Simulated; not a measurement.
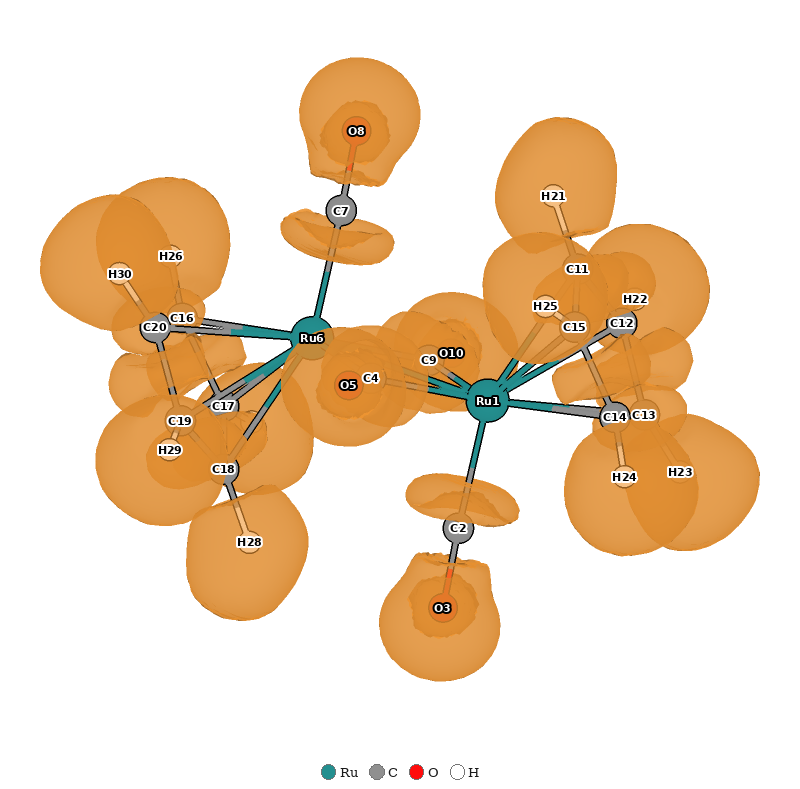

Figure 1: C14H10O4Ru2 (charge +1, doublet). Isosurface of the ELF at 0.75 (orange), seen at a tilt. Only the valence region is drawn (cores and ρ < 0.01 e/Å³ removed).

Geometry: PBE-D4/def2-SVP; core potentials replace the inner electrons of Ru.

These are results of UKS PBE0-D4/def2-TZVP, not measurements.

| atom | x (Å) | y (Å) | z (Å) |
| --- | --- | --- | --- |
| Ru | 0.2789 | -0.4961 | 1.2283 |
| C | -1.1569 | -1.7019 | 1.2323 |
| O | -2.0329 | -2.4598 | 1.2711 |
| C | -0.9003 | 1.0715 | 0.6359 |
| O | -1.5924 | 1.8907 | 1.1249 |
| Ru | -0.2787 | 0.4952 | -1.2285 |
| C | 1.1543 | 1.7043 | -1.2309 |
| O | 2.0289 | 2.4639 | -1.2690 |
| C | 0.9022 | -1.0719 | -0.6365 |
| O | 1.5950 | -1.8907 | -1.1247 |
| C | 2.1830 | 0.5659 | 1.9554 |
| C | 2.3964 | -0.8564 | 1.9790 |
| C | 1.4459 | -1.4419 | 2.8789 |
| C | 0.6425 | -0.3726 | 3.4289 |
| C | 1.1114 | 0.8605 | 2.8630 |
| C | -0.6570 | 0.4552 | -3.4286 |
| C | -1.0553 | -0.8241 | -2.9160 |
| C | -2.1351 | -0.6262 | -1.9891 |
| C | -2.4218 | 0.7808 | -1.9480 |
| C | -1.5088 | 1.4560 | -2.8249 |
| H | 2.7622 | 1.2978 | 1.3788 |
| H | 3.1483 | -1.4045 | 1.3961 |
| H | 1.3653 | -2.5062 | 3.1334 |
| H | -0.1540 | -0.4818 | 4.1756 |
| H | 0.7045 | 1.8578 | 3.0764 |
| H | 0.1269 | 0.6391 | -4.1741 |
| H | -0.5990 | -1.7882 | -3.1765 |
| H | -2.6714 | -1.4121 | -1.4429 |
| H | -3.1964 | 1.2624 | -1.3367 |
| H | -1.4856 | 2.5334 | -3.0316 |

### Identify the bonds, lone pairs and shells in this picture.

The surface consists of ten regions between bonded C–C atoms (shared pairs), ten regions around hydrogen nuclei, two lobes of the valence shell of C pointing towards Ru (polar bonds), four regions on O in which the atom's valence shell and bonds are merged and two regions wrapped around C (the valence shell of each).

Values along some short contacts:
C–O (1.16 Å): the ELF peaks at about 0.85 between the atoms (a multiple bond). C–C (1.43 Å): the ELF peaks at about 0.95 between the atoms (a covalent bond).

Cost: the PBE0-D4/def2-TZVP single point behind this (30 atoms in its input) took 5.5 s (wall time) on one NVIDIA H100 GPU, with 2 threads of AMD EPYC 7R13. Launch command: `dft run in.yaml --threads 2 --pin off --events-out ev --progress --plain --max-ram 31744MiB --backend cuda --devices 0, --max-vram 18GiB`. The host and GPU were shared with other jobs. The program was a development build.
